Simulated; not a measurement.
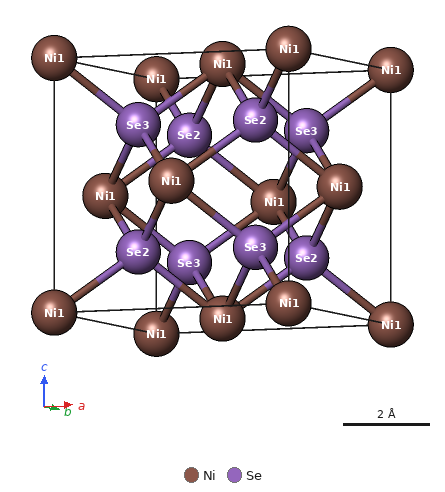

Figure 1. The structure (ball-and-stick view of the cell 4 times as large as that of the calculation, set on its symmetry axes, seen at an oblique angle; atoms are numbered from 1 in the order of the input). An atom can appear more than once, as a periodic image. Near neighbours in the periodic cell (some may lie outside the picture): Ni has 8 Se at 2.60 Å; Se has 4 Ni at 2.60 Å.

**NiSe₂: Wannier-function calculation**

NiSe₂ (Fm-3m, 3 atoms in the cell), computed with maximally localised Wannier functions of PBE bands, plane waves, PAW, no spin polarisation.

The structure was built on a prototype by a generator. The geometry comes from this level: r2SCAN. It belongs to a series of runs on one base structure; here: metal d. Figures and captions count atoms from 1; the log counts them from 0 in places.

**Input file**
```yaml
crystal:
  lattice:
    - [0.0, 3.0028279735, 3.0028279735]
    - [3.0028279735, 0.0, 3.0028279735]
    - [3.0028279735, 3.0028279735, 0.0]
  atoms:
    - { symbol: Ni, position: [0.0, 0.0, 0.0] }
    - { symbol: Se, position: [0.25, 0.25, 0.25] }
    - { symbol: Se, position: [0.75, 0.75, 0.75] }
kpoints:
  mp_grid: { grid: [6, 6, 6] }
  band_path:
    path:
      - [[0.0, 0.0, 0.0], [0.5, -1.16658972925e-35, 0.5], [0.625, 0.25, 0.625]]
      - [[0.375, 0.375, 0.75], [0.0, 0.0, 0.0], [0.5, 0.5, 0.5], [0.5, 0.25, 0.75], [0.5, -1.16658972925e-35, 0.5]]
    npoints: 10
hamiltonian:
  xc: pbe
scf:
  occupations: { method: fermi_dirac, width: 0.02 }
  n_extra_bands: 6
output:
  forces: false
  stress: false
  eigenvalues: true
  wannier:
    kmesh: [6, 6, 6]
    projections: [{ species: Ni, l: d, shell: 3 }]
    minimise: true
    write_hr: true
    conv_tol: 1.0e-08
    max_iter: 3000
  write_density: true
  write_potential: true
  elf: true
  volumetric_format: npy
```

**File wannier.win**
```
! dft wannier90 interface
! projections by site (counted from 0) and shell: 0 3D
! states of the run's bands (counted from 1): combinations of 17-27
! their least projectability: 0.7680
num_bands = 5
num_wann  = 5
num_iter  = 2000
conv_tol = 1e-8
conv_window = 5
guiding_centres = true
write_hr = true

begin unit_cell_cart
Ang
                      0.0             3.0028279735             3.0028279735
             3.0028279735                      0.0             3.0028279735
             3.0028279735             3.0028279735                      0.0
end unit_cell_cart

begin atoms_frac
Ni                       0.0                      0.0                      0.0
Se                      0.25                     0.25                     0.25
Se                      0.75                     0.75                     0.75
end atoms_frac

mp_grid = 6 6 6
```

Run on 4 threads of Arm Neoverse V2, 24 GiB of memory available, shared host.

Launched with:
```bash
dft run input.yaml --threads 4 --pin off --max-ram 3686MiB --backend cpu --events-out ev --progress --plain --runs-dir out
```

**The program's output**
```
scf.n_extra_bands = 6 over 25 filled bands (N_el = 50.0): the run solves 31 bands
Engine: dft, aarch64-unknown-linux-gnu
Pseudopotentials: kind: paw
Pseudopotential: Ni, paw, valence charge 18, recommended cutoff 420 eV (normal), Ni.paw
Pseudopotential: Se, paw, valence charge 16, recommended cutoff 420 eV (normal), Se.paw
Functional definition: PBE
  parameter kappa = 0.804
  parameter beta = 0.06672455060314922
  exchange = pbe_x(kappa = kappa, mu = beta*pi^2/3)
  correlation = pbe_c(beta = beta)
Crystal: 3 atoms, lattice volume = 54.153 Å³
Basis set: ecut = 420 eV, 1067 PW (Γ)
Bands: 31, of which v1, the nominal top of the filled ones, is band 25 counted from 1 (24 counted from 0)
Symmetry: 48 space group operations
Space group: Fm-3m (ITA 225), of the structure as read, at distance tolerance 3.8e-5 Å
k-points: 16 of 216
Non-local potential: Ni, projectors of the file, l = 0: 3, l = 1: 2, l = 2: 3, l = 3: 1
Non-local potential: Se, projectors of the file, l = 0: 2, l = 1: 2, l = 2: 3, l = 3: 1
PAW form: soft (Blöchl's): semilocal exchange-correlation on the pseudo side does not see the compensation charge
PAW one-centre angular grid: Ni, 590 points (default); XC on 64 Gauss nodes
PAW one-centre angular grid: Se, 590 points (default); XC on 64 Gauss nodes
Initial density: superposition of atomic densities (neutral atoms: chi_scale 0, normalization atom), corrected by the library's trained network
Initial wavefunctions: pseudopotential atomic-orbital guess
Functional: x = pbe(κ = 0.804, μ = 0.2195149727645171), c = pbe(β = 0.06672455060314922)
SCF iter   1: F=—  HF=-16777.687175 eV  |F-HF|=—  |Δ(HF+E_count)|=         —  Δρ=6.67e-3  dr2=2.79e-2  ethr=1.77e-3  ⟨swp⟩=5.4  Hψ=1867  notcnv=0
preconditioner: auto → LDOS  [metal: Δε(μ)=0.044 eV  Ē_g=9.631 eV  σ=0.020 eV  W_gap=0.49  n_scr=14 (ndim 8)  ℏωp=23.7 eV  f_vac=0.058  D(μ)=5.36/eV (n_scr^D=64)  β→1.0]
SCF iter   2: F=—  HF=-16777.685507 eV  |F-HF|=—  |Δ(HF+E_count)|=   1.67e-3  Δρ=4.31e-3  dr2=8.25e-3  ethr=5.59e-5  ⟨swp⟩=2.0  Hψ=703  notcnv=0  defer=17
SCF iter   3: F=—  HF=-16777.685468 eV  |F-HF|=—  |Δ(HF+E_count)|=   3.88e-5  Δρ=1.97e-3  dr2=9.33e-4  ethr=1.65e-5  ⟨swp⟩=2.0  Hψ=640  notcnv=0  defer=17
SCF iter   4: F=—  HF=-16777.685249 eV  |F-HF|=—  |Δ(HF+E_count)|=   2.19e-4  Δρ=1.30e-3  dr2=7.34e-4  ethr=1.87e-6  ⟨swp⟩=2.0  Hψ=945  notcnv=0  defer=17
SCF iter   5: F=—  HF=-16777.685237 eV  |F-HF|=—  |Δ(HF+E_count)|=   1.22e-5  Δρ=1.11e-3  dr2=5.23e-4  ethr=1.47e-6  ⟨swp⟩=1.0  Hψ=479  notcnv=0  defer=17
SCF iter   6: F=—  HF=-16777.685199 eV  |F-HF|=—  |Δ(HF+E_count)|=   3.76e-5  Δρ=2.44e-4  dr2=2.45e-5  ethr=1.05e-6  ⟨swp⟩=1.1  Hψ=481  notcnv=0  defer=17
SCF iter   7: F=—  HF=-16777.685201 eV  |F-HF|=—  |Δ(HF+E_count)|=   1.81e-6  Δρ=3.70e-5  dr2=6.20e-7  ethr=4.90e-8  ⟨swp⟩=1.7  Hψ=497  notcnv=0  defer=17
SCF iter   8: F=-16777.685201 eV  HF=-16777.685201 eV  |F-HF|=7.67e-9  |Δ(HF+E_count)|=   7.61e-8  Δρ=4.00e-6  dr2=5.88e-9  ethr=2.00e-10  ⟨swp⟩=3.9  Hψ=1593  notcnv=0
SCF 1 converged in 8 iterations: F = -16777.685201 eV  dr2 = 5.88e-9
  greatest PAW one-centre occupation: 1.001 electrons in one spin orbital (limit 2), on the Ni atom at site 0 (counted from 0), in its partial waves of l = 1
```

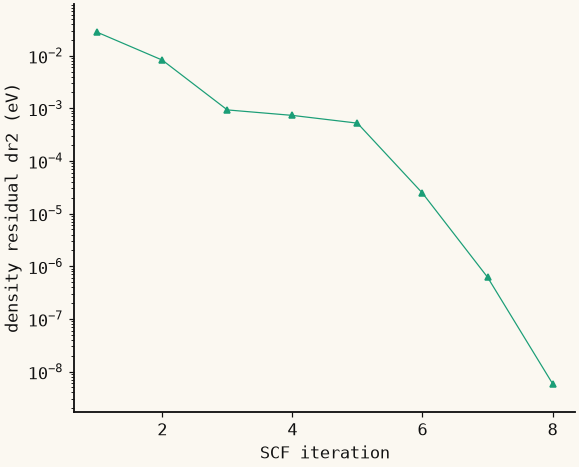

Figure 2. Convergence of the self-consistent field: density residual dr2 against the SCF iteration. The residual falls at every step.

```
NSCF: frozen V_eff on 62 k-points
NSCF: frozen V_eff on 19 k-points
the Wannier pass solved 19 of the 216 points of its mesh, and has the states at the others by symmetry: states obtained by the crystal's operations at points that were solved too leave a residual of 3.44e-13 eV (read by the count's bands and the next), within 4.17e-6 eV
NSCF: frozen V_eff on 19 k-points
the Wannier pass solved 19 of the 216 points of its mesh, and has the states at the others by symmetry: states obtained by the crystal's operations at points that were solved too leave a residual of 2.51e-13 eV (read by the count's bands and the next), within 4.17e-6 eV
SCF converged after 8 iterations
Free energy (F): -16777.685201 eV
Harris-Foulkes:  -16777.685201 eV  (|F-HF|=7.67e-9)
Internal energy: -16777.677593 eV  (E = F + TS)
E sigma→0 (E₀):  -16777.681397 eV
Entropy (-TS):   -0.007608 eV (-2.536 meV/atom)
Fermi energy:    12.418272 eV
--- Per-component energies (eV) ---
  E_band       = -1055.683909
  E_kinetic    = 517.800363
  E_local      = -8631.309791  (includes V_loc(G=0)·N_el)
  E_nonlocal   = -545.254899
  E_hartree    = 4004.462731
  E_xc         = -291.840075
  E_vxc        = -303.897209  (∫ρ·V_xc dr)
  E_paw        = -5460.036565  (= ΣΔE_a)
  E_vpaw       = -101.950553  (= ΣTr[D̂ρ^β])
  E_aug_tail   = -0.000713  (compensation charges beyond the density's cutoff)
  E_ewald      = -6371.498644
  E_smearing   = -0.007608  (= −TS)
  E_closure    = -0.000000  (closes the sum)
  Σ components = -16777.685201   (vs F -16777.685201, Δ=0.00e0)
--- Band table (eV; the first three rows and the last of 16) ---
  k-point 0: bands = ["-90.9527", "-51.3708", "-51.3708", "-51.3708", "-36.3790", "-36.3790", "-36.3734", "-36.3734", "-36.3734", "-36.3674", "-36.3674", "-36.3674", "-36.3601", "-36.3601", "-3.6943", "1.1316", "7.1997", "7.1997", "7.1997", "10.3323", "10.3323", "11.9238", "11.9238", "11.9238", "12.2188", "12.2188", "12.2188", "15.9130", "15.9130", "15.9130", "16.3078"]
  k-point 1: bands = ["-90.9527", "-51.3709", "-51.3708", "-51.3708", "-36.3777", "-36.3777", "-36.3730", "-36.3730", "-36.3730", "-36.3678", "-36.3678", "-36.3678", "-36.3614", "-36.3614", "-3.4422", "0.6588", "7.3315", "7.3315", "7.6476", "10.0929", "10.0929", "10.4469", "11.3309", "11.3309", "12.1171", "12.3715", "12.3715", "16.2060", "16.6254", "16.6254", "17.9717"]
  k-point 2: bands = ["-90.9527", "-51.3710", "-51.3709", "-51.3709", "-36.3743", "-36.3743", "-36.3720", "-36.3719", "-36.3719", "-36.3689", "-36.3689", "-36.3689", "-36.3648", "-36.3648", "-2.7225", "-0.4188", "7.7016", "7.7016", "8.2654", "9.2276", "9.4857", "9.4857", "10.6523", "10.6523", "11.3868", "12.3968", "12.3968", "17.1990", "18.3995", "18.3995", "20.4180"]
  k-point 15: bands = ["-90.9527", "-51.3710", "-51.3709", "-51.3709", "-36.3765", "-36.3735", "-36.3730", "-36.3712", "-36.3703", "-36.3703", "-36.3695", "-36.3680", "-36.3657", "-36.3625", "-1.6816", "-0.9793", "4.9625", "6.0435", "7.7492", "9.4256", "9.8389", "10.4799", "10.6496", "11.1086", "12.3240", "13.8810", "14.6157", "15.3576", "18.6708", "20.6650", "21.8127"]
Wannier search: line search 1 of at most 3000: gauge-dependent spread (as the search counts it) 0.2532799 Å², largest recent change 1.6e-2 Å² and fall left 8.1e-6 Å² against conv_tol 1.0e-8 Å², 0 stops escaped
```

**File rho_z.tsv**
```
# z_ang	rho[e/angstrom^3]
# format = dft-planar-average/11
# lattice	0.000000000	3.002827974	3.002827974
# lattice	3.002827974	0.000000000	3.002827974
# lattice	3.002827974	3.002827974	0.000000000
# sites	3
# site	28	0.000000000	0.000000000	0.000000000
# site	34	1.501413987	1.501413987	1.501413987
# site	34	4.504241960	4.504241960	4.504241960
0.000000	1.782110e0
0.141555	1.640505e0
0.283109	1.317747e0
0.424664	1.019517e0
0.566219	8.924423e-1
0.707773	9.659542e-1
0.849328	1.161486e0
0.990883	1.319194e0
1.132437	1.292256e0
1.273992	1.068506e0
1.415547	7.687682e-1
1.557101	5.182799e-1
1.698656	3.598796e-1
1.840211	2.769548e-1
1.981765	2.412090e-1
2.123320	2.318623e-1
2.264875	2.412090e-1
2.406429	2.769548e-1
2.547984	3.598796e-1
2.689539	5.182799e-1
2.831093	7.687682e-1
2.972648	1.068506e0
3.114203	1.292256e0
3.255757	1.319194e0
3.397312	1.161486e0
3.538867	9.659542e-1
3.680421	8.924423e-1
3.821976	1.019517e0
3.963531	1.317747e0
4.105085	1.640505e0
```

**File v_z.tsv**
```
# z_ang	v_es[eV]	v_tot[eV]
# format = dft-planar-average/11
# xc	pbe
# density_cutoff_ev	1680
# datasets	Ni=:simpson_from_first_knot:soft	Se=:simpson_from_first_knot:soft
# lattice	0.000000000	3.002827974	3.002827974
# lattice	3.002827974	0.000000000	3.002827974
# lattice	3.002827974	3.002827974	0.000000000
# sites	3
# site	28	0.000000000	0.000000000	0.000000000
# site	34	1.501413987	1.501413987	1.501413987
# site	34	4.504241960	4.504241960	4.504241960
0.000000	2.666779e0	-9.591286e0
0.141555	2.762007e0	-9.457841e0
0.283109	3.127847e0	-8.983085e0
0.424664	3.894630e0	-8.069290e0
0.566219	5.012403e0	-6.780191e0
0.707773	6.286912e0	-5.284448e0
0.849328	7.508143e0	-3.788968e0
0.990883	8.498903e0	-2.475318e0
1.132437	9.162418e0	-1.471630e0
1.273992	9.565220e0	-7.661742e-1
1.415547	9.856575e0	-1.745167e-1
1.557101	1.010252e1	4.138538e-1
1.698656	1.035265e1	9.760382e-1
1.840211	1.066569e1	1.498402e0
1.981765	1.099170e1	1.937764e0
2.123320	1.113539e1	2.118065e0
2.264875	1.099170e1	1.937764e0
2.406429	1.066569e1	1.498402e0
2.547984	1.035265e1	9.760382e-1
2.689539	1.010252e1	4.138538e-1
2.831093	9.856575e0	-1.745167e-1
2.972648	9.565220e0	-7.661742e-1
3.114203	9.162418e0	-1.471630e0
3.255757	8.498903e0	-2.475318e0
3.397312	7.508143e0	-3.788968e0
3.538867	6.286912e0	-5.284448e0
3.680421	5.012403e0	-6.780191e0
3.821976	3.894630e0	-8.069290e0
3.963531	3.127847e0	-8.983085e0
4.105085	2.762007e0	-9.457841e0
```

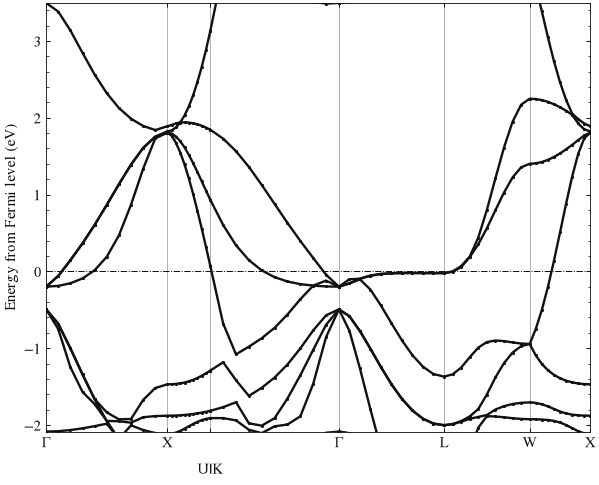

Figure 3. Band structure along Γ–X–U|K–Γ–L–W–X, with energies from the Fermi level. Bands cross the Fermi level: a metal at this level of theory.

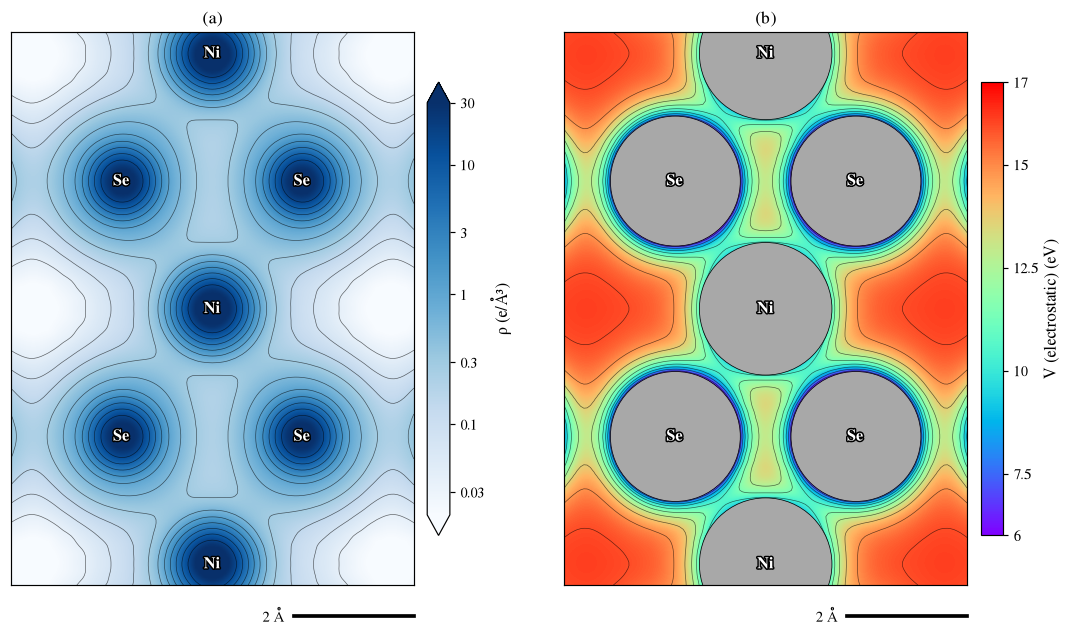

Figure 4. (a) valence electron density; (b) electrostatic potential (local pseudopotential plus Hartree) felt by an electron on the (110) plane of the conventional cell. Grey discs, where drawn, cover atomic cores. Atoms in the plane: Ni and Se. Ni–Se (2.60 Å): ρ is about 0.35 e/Å³ halfway. Away from the nuclei the density in this plane falls to 0.02 e/Å³ at its lowest. Outside the cores the potential energy rises away from the atoms and is highest about 2.6 Å from the nearest atoms; outside the discs it spans about 10 eV, and its zero is arbitrary. Core electrons are frozen (PAW), so the fields are smoothed inside the atomic spheres.

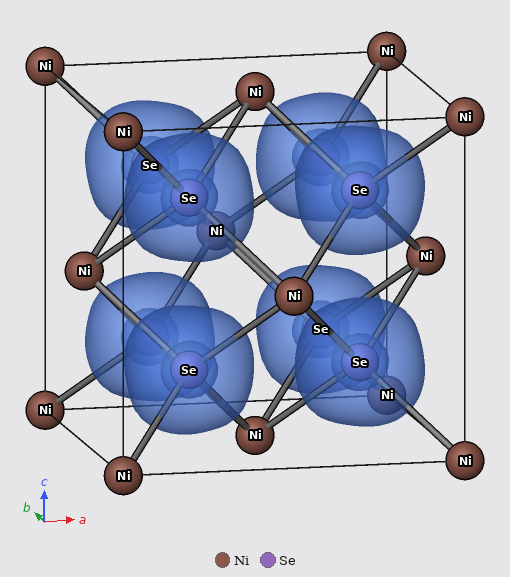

Figure 5. Isosurface of the electron localisation function at 0.6 (blue), seen slightly off an axis. Core shells and regions of very low density are left out. Sticks mark near contacts. The outline is the cell set on symmetry axes. Along the contacts the grid gives the following. Ni–Se (2.60 Å): the ELF is about 0.45 at the midpoint.

**Results in brief**

- outcome: converged
- space group (tolerance 0.01 Å): Fm-3m (225)
- electrons treated: 50
- free energy: −16777.6852 eV
- total spread of the Wannier functions: 12.570 Å²
- Fermi energy: 12.418 eV
- band gap: none (metallic)
- wall time: 2.4 s (CPU time 8.5 s)
- peak memory: 0.44 GiB

**Notes**

The run has no spin polarisation, so a magnetic state may lie lower.
